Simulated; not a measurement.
# Neighbours in HfSiO₄, shell by shell

HfSiO₄, tetragonal, space group P4̄m2 (No. 115); a = 3.310 Å and c = 5.450 Å. The picture shows the structure after relaxing cell and atoms with PBEsol.

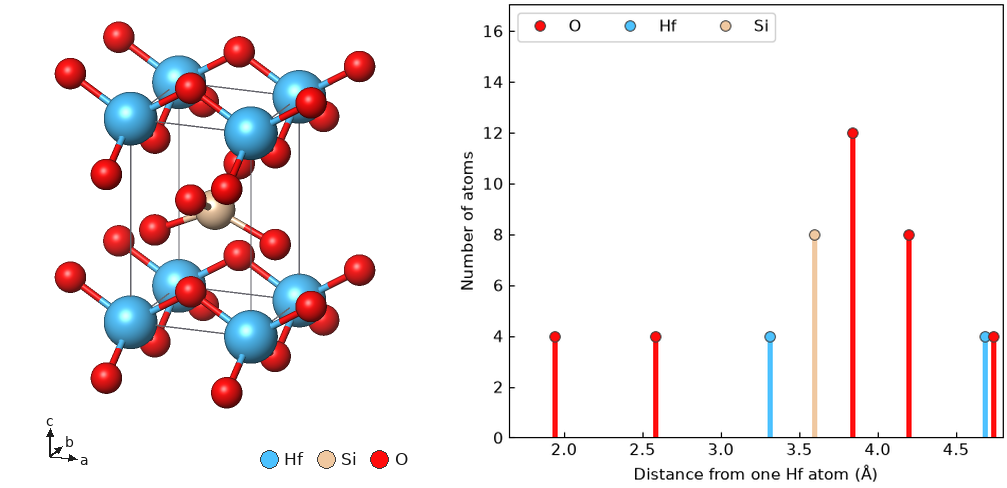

Counting outward from one Hf, the atoms come in shells: 4 O at 1.94 Å, 4 O at 2.58 Å, 4 Hf at 3.31 Å and 8 Si at 3.59 Å. A pair distribution function has its peaks at these distances, each broadened by the atoms' motion. The nearest other Hf atoms lie 3.31 Å away, 1.71 times as far as the first shell.

| distance (Å) | element | atoms |
| --- | --- | --- |
| 1.938 | O | 4 |
| 2.584 | O | 4 |
| 3.310 | Hf | 4 |
| 3.592 | Si | 8 |
| 3.837 | O | 12 |
| 4.199 | O | 8 |
| 4.681 | Hf | 4 |
| 4.739 | O | 4 |

The structure was constructed for the calculation and doesn't come from an experiment.

Measured cost: 62 s on 8 threads of Arm Neoverse V2, shared host (cell relaxation, PBEsol, HfSiO4, 12 atoms, k-mesh 6×6×6, cutoff 420 eV).
